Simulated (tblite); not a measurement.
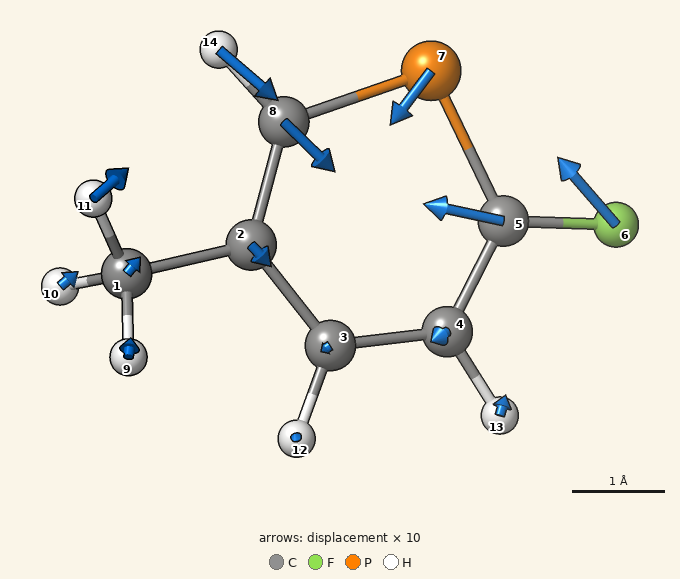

This is a relaxation of C₆H₆FP. The starting structure is drawn; blue arrows show the displacements, 10 times their true length. The two geometries are superimposed by the best rigid fit.

Style: ball-and-stick. Shown at a tilt.

Computed with GFN2-xTB geometry optimisation, gas phase (tblite). 

### Describe the change and its energy.

The energy falls by 7.61 kcal/mol in 25 geometry steps. The atom that moves furthest after the best rigid fit is F6 (0.10 Å). By element the largest moves are F 0.10 Å, C 0.09 Å, H 0.09 Å, P 0.08 Å. Among the contacts that change: P7–C8 1.833 → 1.732 Å, C5–P7 1.831 → 1.739 Å, C2–C3 1.427 → 1.391 Å, C5–F6 1.338 → 1.357 Å. Among the angles between lasting bonds that change: C4–C5–P7 123.8° → 127.1°, C3–C4–C5 125.6° → 122.4°, C2–C8–P7 124.8° → 127.5°.

Run time: the GFN2-xTB geometry optimisation behind this (14 atoms in its input) took 0.18 s of wall time on one thread of Arm Neoverse V1, with a peak memory of 0.17 GiB. The host was shared with other jobs.
